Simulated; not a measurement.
## Run report: Ge$_{64}$Li (charge +1), geometry relaxation (part 1 of 2)

The run: geometry relaxation of Ge$_{64}$Li (defect cell, 65 atoms in the cell, total charge +1). Method and program: DFT, PBEsol, PAW, plane waves.

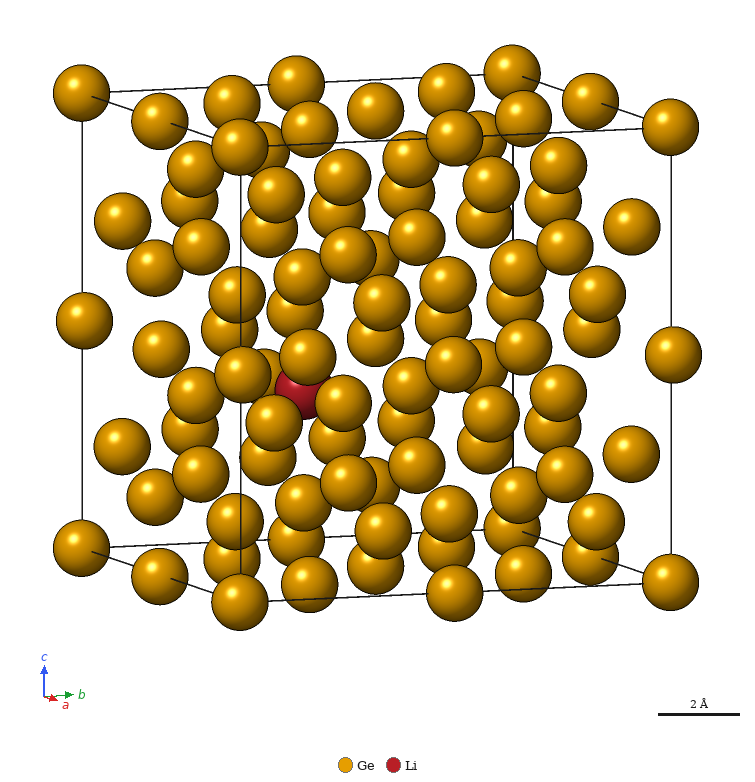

Figure 1. The structure as given in the input (spheres-only view of the cell of the calculation, seen slightly off an axis). An atom can appear more than once, as a periodic image.

The input:
```yaml
crystal:
  lattice:
    - [11.351184, 0.000000, 0.000000]
    - [0.000000, 11.351184, 0.000000]
    - [0.000000, 0.000000, 11.351184]
  atoms:
    - { symbol: Ge, position: [0.998528, 0.998563, 0.000227] }
    - { symbol: Ge, position: [0.001946, 0.004175, 0.500117] }
    - { symbol: Ge, position: [0.996234, 0.498163, 0.998160] }
    - { symbol: Ge, position: [0.997172, 0.495081, 0.500569] }
    - { symbol: Ge, position: [0.499005, 0.996402, 0.997523] }
    - { symbol: Ge, position: [0.499380, 0.999537, 0.496933] }
    - { symbol: Ge, position: [0.499940, 0.497011, 0.998784] }
    - { symbol: Ge, position: [0.501233, 0.496524, 0.499036] }
    - { symbol: Ge, position: [0.122477, 0.123915, 0.121573] }
    - { symbol: Ge, position: [0.125716, 0.122330, 0.625411] }
    - { symbol: Ge, position: [0.122927, 0.626798, 0.125803] }
    - { symbol: Ge, position: [0.125244, 0.624059, 0.623916] }
    - { symbol: Ge, position: [0.626264, 0.124521, 0.127764] }
    - { symbol: Ge, position: [0.627349, 0.128784, 0.625774] }
    - { symbol: Ge, position: [0.625607, 0.622227, 0.123014] }
    - { symbol: Ge, position: [0.622814, 0.620288, 0.626000] }
    - { symbol: Ge, position: [0.255085, 0.253637, 0.996373] }
    - { symbol: Ge, position: [0.250510, 0.249850, 0.499694] }
    - { symbol: Ge, position: [0.251033, 0.753170, 0.000410] }
    - { symbol: Ge, position: [0.248620, 0.747312, 0.499654] }
    - { symbol: Ge, position: [0.750418, 0.251810, 0.998743] }
    - { symbol: Ge, position: [0.750008, 0.247535, 0.498516] }
    - { symbol: Ge, position: [0.751006, 0.748214, 0.000680] }
    - { symbol: Ge, position: [0.750603, 0.748589, 0.498851] }
    - { symbol: Ge, position: [0.375190, 0.376010, 0.128238] }
    - { symbol: Ge, position: [0.376940, 0.371788, 0.624874] }
    - { symbol: Ge, position: [0.372325, 0.876603, 0.122814] }
    - { symbol: Ge, position: [0.375976, 0.873955, 0.622892] }
    - { symbol: Ge, position: [0.875276, 0.376815, 0.125601] }
    - { symbol: Ge, position: [0.872379, 0.374743, 0.626582] }
    - { symbol: Ge, position: [0.872816, 0.872717, 0.124091] }
    - { symbol: Ge, position: [0.878134, 0.873251, 0.624277] }
    - { symbol: Ge, position: [0.250246, 0.000501, 0.253356] }
    - { symbol: Ge, position: [0.250216, 0.001385, 0.748719] }
    - { symbol: Ge, position: [0.251996, 0.499075, 0.250392] }
    - { symbol: Ge, position: [0.254055, 0.497758, 0.746509] }
    - { symbol: Ge, position: [0.747985, 0.999816, 0.252073] }
    - { symbol: Ge, position: [0.748534, 0.000735, 0.751493] }
    - { symbol: Ge, position: [0.750038, 0.500846, 0.249933] }
    - { symbol: Ge, position: [0.751153, 0.500609, 0.750951] }
    - { symbol: Ge, position: [0.376995, 0.125025, 0.375379] }
    - { symbol: Ge, position: [0.377645, 0.124172, 0.872577] }
    - { symbol: Ge, position: [0.375898, 0.625722, 0.374727] }
    - { symbol: Ge, position: [0.374558, 0.625761, 0.872120] }
    - { symbol: Ge, position: [0.875671, 0.123368, 0.374214] }
    - { symbol: Ge, position: [0.877617, 0.127327, 0.875749] }
    - { symbol: Ge, position: [0.878694, 0.626159, 0.372582] }
    - { symbol: Ge, position: [0.878510, 0.626629, 0.876644] }
    - { symbol: Ge, position: [0.999472, 0.250360, 0.251514] }
    - { symbol: Ge, position: [0.000650, 0.249049, 0.753113] }
    - { symbol: Ge, position: [0.999985, 0.752252, 0.248550] }
    - { symbol: Ge, position: [0.998707, 0.753381, 0.748057] }
    - { symbol: Ge, position: [0.502334, 0.246070, 0.249128] }
    - { symbol: Ge, position: [0.499608, 0.250612, 0.749549] }
    - { symbol: Ge, position: [0.500536, 0.751963, 0.252007] }
    - { symbol: Ge, position: [0.502018, 0.749343, 0.748656] }
    - { symbol: Ge, position: [0.124560, 0.375896, 0.374490] }
    - { symbol: Ge, position: [0.122769, 0.370836, 0.873596] }
    - { symbol: Ge, position: [0.124883, 0.876658, 0.375000] }
    - { symbol: Ge, position: [0.124946, 0.874463, 0.875632] }
    - { symbol: Ge, position: [0.624645, 0.376004, 0.376451] }
    - { symbol: Ge, position: [0.625252, 0.374611, 0.873101] }
    - { symbol: Ge, position: [0.627224, 0.874767, 0.377269] }
    - { symbol: Ge, position: [0.623939, 0.876389, 0.877006] }
    - { symbol: Li, position: [0.375166, 0.377237, 0.375749] }
  symmetry: { detect: false }
kpoints:
  mp_grid: { grid: [1, 1, 1], shift: [0.25, 0.25, 0.25] }
hamiltonian:
  xc: pbesol
total_charge: 1
scf:
  occupations: { method: fermi_dirac, width: 0.01 }
relax:
  f_tol: 0.03
  max_steps: 80
  escape_saddle: false
  adjacent_minimum: "off"
output:
  forces: true
  eigenvalues: true
  populations: true
  charged_corrections: { epsilon: 16 }
```

Run on 1 × NVIDIA H100 80GB HBM3, 4 threads of AMD EPYC, 65 GiB of memory available, shared host.

Run as:
```bash
dft run in.yaml --threads 4 --pin off --max-ram 61750MiB --runs-dir r --events-out ev --progress --plain --backend cuda --devices 0, --max-vram 37GiB
```

Output:
```
Pseudopotentials: kind: paw
Functional definition: PBEsol
  exchange = pbesol_x
  correlation = pbesol_c
Crystal: 65 atoms, lattice volume = 1462.593 Å³
Basis set: ecut = 420 eV, 28425 PW (Γ), exchange–correlation on 160×160×160 points (8 copies of the dense FFT grid, shifted against one another)
Bands: 539, of which v1, the nominal top of the filled ones, is band 449 counted from 1 (448 counted from 0)
Symmetry: 1 space group operations
k-points: 1
Non-local potential: Ge, projectors of the file, l = 0: 2, l = 1: 2, l = 2: 3, l = 3: 1
Non-local potential: Li, projectors of the file, l = 0: 3, l = 1: 2, l = 2: 1
PAW form: soft (Blöchl's): semilocal exchange-correlation on the pseudo side does not see the compensation charge
PAW frozen core: Ge, regenerated for the run's functional, and the local potential with it (the file was generated under x = pbe(κ = 0.804, μ = 0.2195149727645171), c = pbe(β = 0.06672455060314922))
PAW one-centre angular grid: Ge, 590 points (default); XC on 64 Gauss nodes
PAW one-centre angular grid: Li, 110 points (default); XC on 64 Gauss nodes
Initial density: superposition of atomic densities (neutral atoms scaled as one to the charged cell's electrons: chi_scale 0, normalization atom), corrected by the library's trained network
Initial wavefunctions: pseudopotential atomic-orbital guess
Functional: x = pbesol(κ = 0.804, μ = 0.12345679012345678), c = pbesol(β = 0.046)
SCF iter   1: F=—  HF=-272434.504238 eV  |F-HF|=—  |Δ(HF+E_count)|=         —  Δρ=4.94e-3  dr2=2.63e-1  ethr=1.77e-3  ⟨swp⟩=6.0  Hψ=1918  notcnv=0
preconditioner: auto → Resta (q_TF=auto, 2.515 Å⁻¹)  ε∞=2.7  [insulator: Δε(μ)=0.532 eV  Ē_g=22.414 eV  σ=0.010 eV  W_gap=1.00  n_scr=388 (ndim 8)  ℏωp=29.1 eV  f_vac=0.076  D(μ)=0.00/eV (n_scr^D=0)  ε∞_Penn≈2.7]
SCF iter   2: F=—  HF=-272434.430511 eV  |F-HF|=—  |Δ(HF+E_count)|=   7.37e-2  Δρ=2.23e-3  dr2=6.06e-2  ethr=2.93e-5  ⟨swp⟩=2.0  Hψ=1073  notcnv=0  defer=85
SCF iter   3: F=—  HF=-272434.430299 eV  |F-HF|=—  |Δ(HF+E_count)|=   2.12e-4  Δρ=9.61e-4  dr2=1.19e-2  ethr=6.75e-6  ⟨swp⟩=2.0  Hψ=908  notcnv=0  defer=85
SCF iter   4: F=—  HF=-272434.423990 eV  |F-HF|=—  |Δ(HF+E_count)|=   6.31e-3  Δρ=2.06e-4  dr2=7.85e-4  ethr=1.33e-6  ⟨swp⟩=2.0  Hψ=907  notcnv=0  defer=85
SCF iter   5: F=—  HF=-272434.424524 eV  |F-HF|=—  |Δ(HF+E_count)|=   5.33e-4  Δρ=1.41e-4  dr2=1.84e-3  ethr=8.74e-8  ⟨swp⟩=2.0  Hψ=905  notcnv=0  defer=85
SCF iter   6: F=—  HF=-272434.424298 eV  |F-HF|=—  |Δ(HF+E_count)|=   2.25e-4  Δρ=7.30e-5  dr2=6.27e-5  ethr=8.74e-8  ⟨swp⟩=2.0  Hψ=550  notcnv=0  defer=85
SCF iter   7: F=-272434.424266 eV  HF=-272434.424270 eV  |F-HF|=3.45e-6  |Δ(HF+E_count)|=   2.85e-5  Δρ=1.03e-5  dr2=2.29e-6  ethr=2.51e-9  ⟨swp⟩=10.0  Hψ=2545  notcnv=0
SCF 1 converged in 7 iterations: F = -272434.424266 eV  dr2 = 2.29e-6
  greatest PAW one-centre occupation: 1.000 electrons in one spin orbital (limit 2), on the Li atom at site 64 (counted from 0), in its partial waves of l = 0
relax step   1: F+E_penalty+E_count = -272434.42426642 eV  Δ(F+E_penalty+E_count) = +0.000e0 eV  max|allowed force component| = 8.875e-1 eV/Å  Δτ_max = 0.0000 Å  (7 SCF iters, dr2 threshold 2.25e-5 eV, accepted)
Initial density: handed on by an earlier stage of this run
Initial wavefunctions: those handed on with the density
iter 1 solved again at ethr=2.02e-5 eV; its pass at ethr=3.10e-3 eV (dr2=1.82e-1 eV) is discarded
SCF iter   1: F=—  HF=-272435.119012 eV  |F-HF|=—  |Δ(HF+E_count)|=         —  Δρ=4.92e-3  dr2=1.83e-1  ethr=2.02e-5  ⟨swp⟩=2.0  Hψ=1641  notcnv=0  defer=85
preconditioner: auto → Resta (q_TF=auto, 2.515 Å⁻¹)  ε∞=2.7  [insulator: Δε(μ)=0.517 eV  Ē_g=22.323 eV  σ=0.010 eV  W_gap=1.00  n_scr=388 (ndim 8)  ℏωp=29.1 eV  f_vac=0.062  D(μ)=0.00/eV (n_scr^D=0)  ε∞_Penn≈2.7]
SCF iter   2: F=—  HF=-272435.094991 eV  |F-HF|=—  |Δ(HF+E_count)|=   2.40e-2  Δρ=2.48e-3  dr2=3.92e-2  ethr=2.02e-5  ⟨swp⟩=3.0  Hψ=556  notcnv=0  defer=85
SCF iter   3: F=—  HF=-272435.094369 eV  |F-HF|=—  |Δ(HF+E_count)|=   6.22e-4  Δρ=7.05e-4  dr2=1.84e-2  ethr=4.37e-6  ⟨swp⟩=2.0  Hψ=609  notcnv=0  defer=85
SCF iter   4: F=—  HF=-272435.092266 eV  |F-HF|=—  |Δ(HF+E_count)|=   2.10e-3  Δρ=1.69e-4  dr2=1.17e-3  ethr=2.05e-6  ⟨swp⟩=2.0  Hψ=553  notcnv=0  defer=85
SCF iter   5: F=—  HF=-272435.092177 eV  |F-HF|=—  |Δ(HF+E_count)|=   8.94e-5  Δρ=6.76e-5  dr2=1.04e-4  ethr=1.30e-7  ⟨swp⟩=2.0  Hψ=892  notcnv=0  defer=85
SCF iter   6: F=-272435.092183 eV  HF=-272435.092180 eV  |F-HF|=3.19e-6  |Δ(HF+E_count)|=   2.83e-6  Δρ=2.41e-5  dr2=7.95e-6  ethr=5.48e-9  ⟨swp⟩=7.0  Hψ=2685  notcnv=0
SCF 2 converged in 6 iterations: F = -272435.092183 eV  dr2 = 7.95e-6
relax step   2: F+E_penalty+E_count = -272435.09218289 eV  Δ(F+E_penalty+E_count) = -6.679e-1 eV  max|allowed force component| = 1.803e-1 eV/Å  Δτ_max = 0.1271 Å  (6 SCF iters, dr2 threshold 4.92e-5 eV, accepted)
SCF iter   1: F=—  HF=-272435.125403 eV  |F-HF|=—  |Δ(HF+E_count)|=         —  Δρ=1.20e-3  dr2=1.29e-2  ethr=1.28e-5  ⟨swp⟩=3.0  Hψ=766  notcnv=0  defer=85
preconditioner: auto → Resta (q_TF=auto, 2.515 Å⁻¹)  ε∞=2.7  [insulator: Δε(μ)=0.519 eV  Ē_g=22.319 eV  σ=0.010 eV  W_gap=1.00  n_scr=388 (ndim 8)  ℏωp=29.1 eV  f_vac=0.062  D(μ)=0.00/eV (n_scr^D=0)  ε∞_Penn≈2.7]
SCF iter   2: F=—  HF=-272435.123376 eV  |F-HF|=—  |Δ(HF+E_count)|=   2.03e-3  Δρ=6.20e-4  dr2=2.94e-3  ethr=1.44e-6  ⟨swp⟩=2.0  Hψ=632  notcnv=0  defer=85
SCF iter   3: F=—  HF=-272435.124739 eV  |F-HF|=—  |Δ(HF+E_count)|=   1.36e-3  Δρ=1.68e-4  dr2=1.58e-3  ethr=3.27e-7  ⟨swp⟩=2.0  Hψ=550  notcnv=0  defer=85
SCF iter   4: F=—  HF=-272435.125041 eV  |F-HF|=—  |Δ(HF+E_count)|=   3.02e-4  Δρ=4.40e-5  dr2=6.13e-5  ethr=1.76e-7  ⟨swp⟩=2.0  Hψ=534  notcnv=0  defer=85
SCF iter   5: F=—  HF=-272435.125036 eV  |F-HF|=—  |Δ(HF+E_count)|=   4.84e-6  Δρ=1.57e-5  dr2=6.96e-6  ethr=6.83e-9  ⟨swp⟩=2.0  Hψ=900  notcnv=0  defer=85
SCF iter   6: F=-272435.125036 eV  HF=-272435.125036 eV  |F-HF|=2.35e-7  |Δ(HF+E_count)|=   4.79e-7  Δρ=6.26e-6  dr2=5.47e-7  ethr=2.26e-10  ⟨swp⟩=9.0  Hψ=2113  notcnv=0
SCF 3 converged in 6 iterations: F = -272435.125036 eV  dr2 = 5.47e-7
relax step   3: F+E_penalty+E_count = -272435.12503612 eV  Δ(F+E_penalty+E_count) = -3.285e-2 eV  max|allowed force component| = 3.522e-2 eV/Å  Δτ_max = 0.0290 Å  (6 SCF iters, dr2 threshold 2.03e-6 eV, accepted)
SCF iter   1: F=—  HF=-272435.124194 eV  |F-HF|=—  |Δ(HF+E_count)|=         —  Δρ=2.15e-4  dr2=4.29e-4  ethr=5.05e-7  ⟨swp⟩=3.0  Hψ=1085  notcnv=0  defer=85
preconditioner: auto → Resta (q_TF=auto, 2.515 Å⁻¹)  ε∞=2.7  [insulator: Δε(μ)=0.519 eV  Ē_g=22.317 eV  σ=0.010 eV  W_gap=1.00  n_scr=388 (ndim 8)  ℏωp=29.1 eV  f_vac=0.062  D(μ)=0.00/eV (n_scr^D=0)  ε∞_Penn≈2.7]
SCF iter   2: F=—  HF=-272435.124122 eV  |F-HF|=—  |Δ(HF+E_count)|=   7.24e-5  Δρ=1.12e-4  dr2=9.59e-5  ethr=4.77e-8  ⟨swp⟩=2.0  Hψ=627  notcnv=0  defer=85
SCF iter   3: F=—  HF=-272435.126182 eV  |F-HF|=—  |Δ(HF+E_count)|=   2.06e-3  Δρ=2.26e-5  dr2=3.04e-5  ethr=1.07e-8  ⟨swp⟩=2.0  Hψ=903  notcnv=0  defer=85
SCF iter   4: F=—  HF=-272435.126177 eV  |F-HF|=—  |Δ(HF+E_count)|=   4.50e-6  Δρ=7.42e-6  dr2=2.49e-6  ethr=3.39e-9  ⟨swp⟩=2.0  Hψ=892  notcnv=0  defer=85
SCF iter   5: F=—  HF=-272435.126177 eV  |F-HF|=—  |Δ(HF+E_count)|=   2.10e-7  Δρ=2.76e-6  dr2=2.67e-7  ethr=2.77e-10  ⟨swp⟩=2.0  Hψ=550  notcnv=0  defer=85
SCF iter   6: F=-272435.126177 eV  HF=-272435.126177 eV  |F-HF|=7.97e-9  |Δ(HF+E_count)|=   3.07e-8  Δρ=1.16e-6  dr2=1.86e-8  ethr=1.11e-11  ⟨swp⟩=8.0  Hψ=1924  notcnv=0
SCF 4 converged in 6 iterations: F = -272435.126177 eV  dr2 = 1.86e-8
relax step   4: F+E_penalty+E_count = -272435.12617698 eV  Δ(F+E_penalty+E_count) = -1.141e-3 eV  max|allowed force component| = 7.751e-3 eV/Å  Δτ_max = 0.0071 Å  (6 SCF iters, accepted)
```

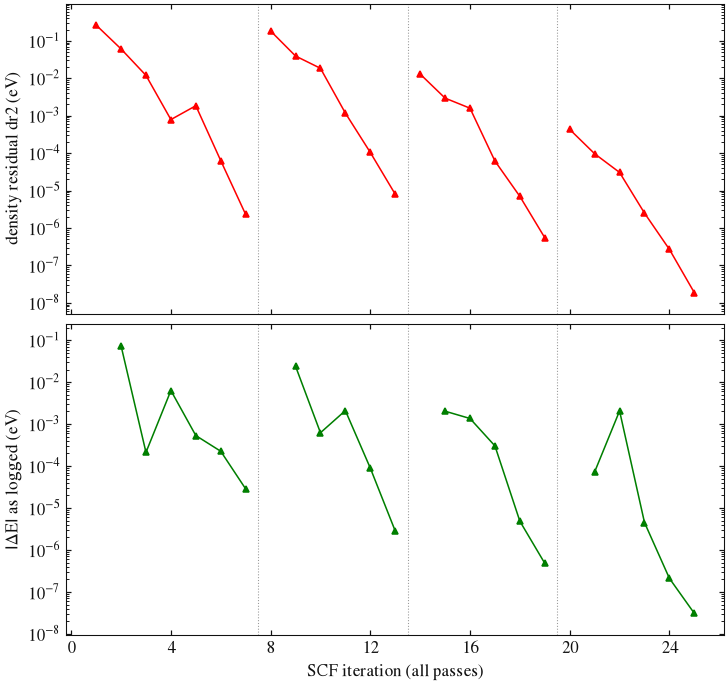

Figure 2. Convergence of the self-consistent field: density residual dr2 and size of the energy change against the SCF iteration. The dotted lines part the SCF passes of the relaxation: geometry steps, rejected trials and re-solves on a re-selected basis. The passes take 7, 6, 6 and 6 iterations.

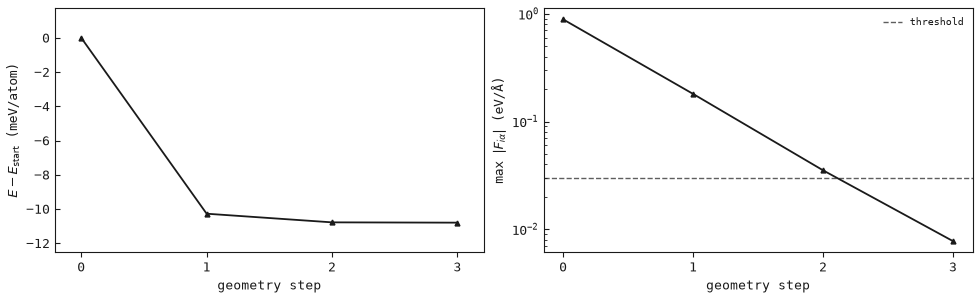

Figure 3. Progress of the relaxation, step by step (the first geometry is step 0 here and step 1 in the log).

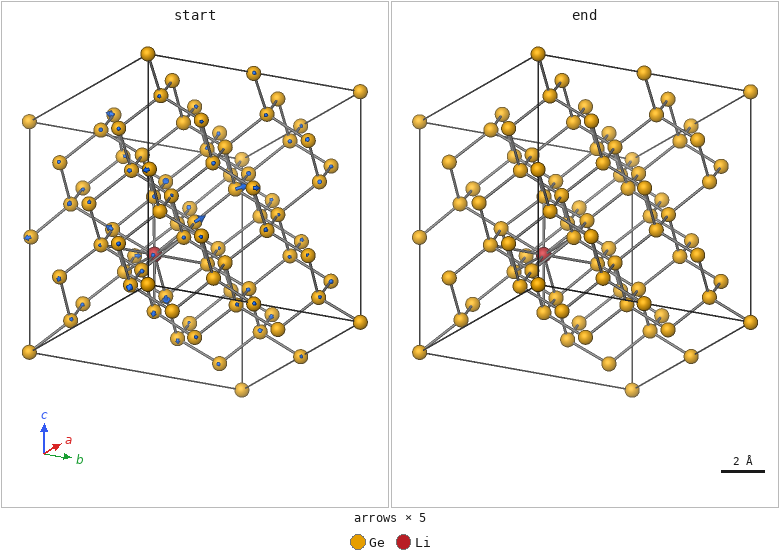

Figure 4. Before (left) and after (right) the relaxation, at one scale (ball-and-stick view of the cell of the calculation, seen at an oblique angle). The blue arrows give the displacements, magnified 5 times. The atom that moves furthest is Ge16 (0.13 Å). By element the largest moves are Ge 0.13 Å, Li 0.04 Å. The lattice vectors keep their values. Among the contacts that change: Ge8–Li65 2.417 → 2.572 Å, Ge35–Li65 2.427 → 2.534 Å, Ge8–Ge61 2.402 → 2.498 Å, Ge9–Ge17 2.540 → 2.451 Å. Among the angles that change: Ge8–Ge43–Ge35 108.0° → 112.8°, Ge7–Ge25–Ge17 105.7° → 110.4°, Ge16–Ge56–Ge64 111.8° → 107.2°. After 3 geometry steps the energy has fallen by 10.8 meV per atom. Largest force component: 0.89 eV/Å at the start, 0.0078 eV/Å at the end. (Atoms are counted from 1 in the order of the input.)

```
SCF converged after 6 iterations
Free energy (F): -272435.126177 eV
Harris-Foulkes:  -272435.126177 eV  (|F-HF|=7.97e-9)
Internal energy: -272435.126177 eV  (E = F + TS)
E sigma→0 (E₀):  -272435.126177 eV
Fermi energy:    8.292269 eV
```

The PBEsol relaxation behind this (65 atoms in its input) took 22 s of wall time on one NVIDIA H100 GPU, with 4 threads of AMD EPYC 7R13. The machine was shared, so the time is rough. The program was a development build.
